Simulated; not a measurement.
OsBr3

```
Os Br
1.0
     5.24601    0.00000    0.00000
     0.00000    5.24601    0.00000
     0.00000    0.00000    5.24601
Os Br
1 3
Direct
  0.00000 0.00000 0.00000
  0.50000 0.00000 0.00000
  0.00000 0.00000 0.50000
  0.00000 0.50000 0.00000
```

Space group Pm-3m; started from the ReO3 prototype, which need not be the ambient phase; changed on purpose from its base cell (volume × 1.040); Hubbard U of 2 eV on Os d only; spin-polarised.

All numbers below come from DFT PBE+U, scalar-relativistic, plane waves, PAW.

The density is the valence pseudo-density of a PAW calculation; it isn't the true density close to the nuclei.

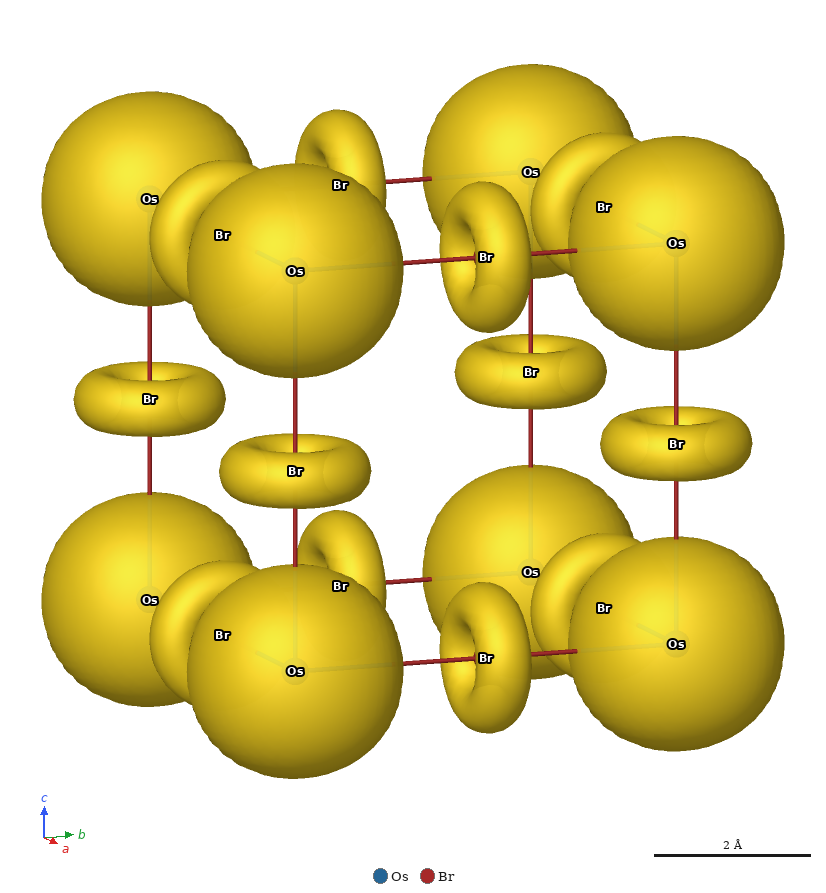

Figure 1. Isosurface of the spin density at +0.04 e/Å³ (yellow), seen slightly off an axis. Sticks mark near contacts.

Describe the spin distribution.

Answer. The largest spin moments sit on Os: +2.4 μB in one cell of 4 atoms, with smaller moments on other sites: Br (up to +0.15 μB): parallel main moments, as they must be, since the calculation's own cell holds one magnetic site. The cell of the calculation (4 atoms) carries 3.5 μB of net spin moment.

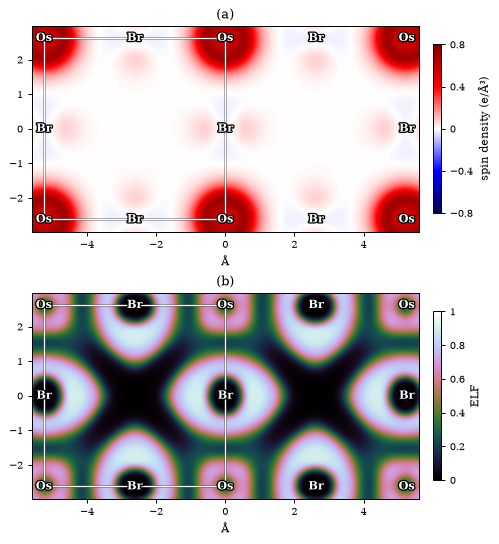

Figure 2. (a) spin density; (b) ELF on the (001) plane of the conventional cell.

What does the map show?

Answer.
- Atoms in the plane: Os and Br.
- Os–Br (2.62 Å): the ELF is about 0.35 at the midpoint.
- The features right at Os lie inside the PAW spheres, where the map follows smoothed inner orbitals and isn't to be read closely.

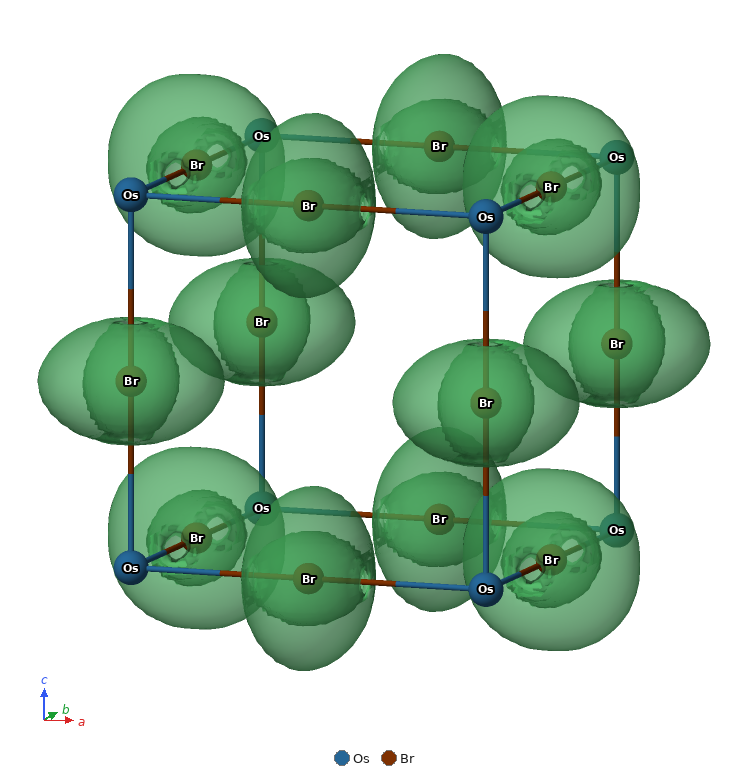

Figure 3. Isosurface of the ELF at 0.8 (green), seen slightly off an axis. Only the valence region is drawn (cores and ρ < 0.01 e/Å³ removed). Sticks mark near contacts.

What do the ELF domains correspond to?

Answer. At this value the surface marks out three regions wrapped around Br (the valence shell of each), counted in one cell of 4 atoms. Regions shared between cells count once.

Metal or insulator at this level of theory?

Answer. It has no gap at the Fermi level in this calculation; for some compounds with open d or f shells that is a failure of the functional, or of the magnetic order tried, and not a property.

Cost: the PBE+U single point behind this (4 atoms in its input) took 7.1 s of wall time on 2 threads of Arm Neoverse V2, with a peak memory of 0.46 GiB. The command was `dft run input.yaml --threads 2 --pin off --max-ram 2662MiB --backend cpu --events-out ev --progress --plain --runs-dir out`. The host was shared, so the time is rough. The program was a development build.
